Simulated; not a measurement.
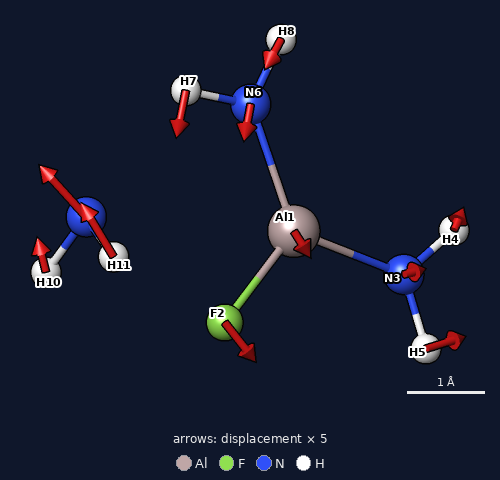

A relaxation of AlN3H6F (multiplicity 2). The starting structure is drawn; red arrows show the displacements, magnified 5 times. The two geometries are superimposed by the best rigid fit.

Style: ball-and-stick. Shown from a free direction.

The run was meant to prepare an end point of a later path (reaction) calculation, from a guessed geometry; whether the relaxed structure still is that end point isn't judged here.

Method: UKS B3LYP-D4/def2-SVP.

Input
```yaml
crystal:
  periodic: [false, false, false]
  atoms:
    - { symbol: Al, position_ang: [0.442619, 0.010538, 0.099523] }
    - { symbol: F, position_ang: [1.037224, 0.043779, 1.676914] }
    - { symbol: "N", position_ang: [1.665275, 0.064729, -1.17512] }
    - { symbol: H, position_ang: [1.485342, 0.055481, -2.173315] }
    - { symbol: H, position_ang: [2.663955, 0.110212, -1.001531] }
    - { symbol: "N", position_ang: [-1.297965, -0.072903, -0.121987] }
    - { symbol: H, position_ang: [-1.884259, -0.091889, 0.710313] }
    - { symbol: H, position_ang: [-1.841611, -0.101104, -0.975936] }
    - { symbol: "N", position_ang: [-1.093513, -0.023911, 2.963175] }
    - { symbol: H, position_ang: [-0.553845, -0.80163, 3.378186] }
    - { symbol: H, position_ang: [-0.623221, 0.806699, 3.359779] }
magnetization:
  spin_polarized: true
  initial_magnetization: 1
basis:
  gaussian: { orbitals: def2-SVP }
hamiltonian:
  xc: b3lyp
  dispersion: d4
relax:
  f_tol: 0.03
  max_steps: 50
output:
  orbitals: {}
```

Command:
```bash
dft run input.yaml --threads 4 --pin off --max-ram 5120MiB --backend cpu --events-out ev --progress --plain --runs-dir out
```

> What happened in the run?

After 6 accepted moves (7 points after the start) the energy has fallen by 3.67 kJ/mol. Largest force component: 0.29 eV/Å at the start, 0.029 eV/Å at the end. The line search rejected the trial step at point 2 of the run, counted from 0. The largest move after the best rigid fit is that of N9, 0.19 Å. Largest moves by element: N 0.19 Å, H 0.17 Å, F 0.14 Å, Al 0.09 Å. Near-neighbour distances that change, for instance: Al1–F2 1.686 → 1.680 Å. The run took 16 s on 4 threads of Arm Neoverse V2, on a shared host, peak memory 0.3 GiB.

Limits of the set-up: the start holds two separate molecules, 2.4 Å apart at their closest, whose relative position is a soft coordinate.
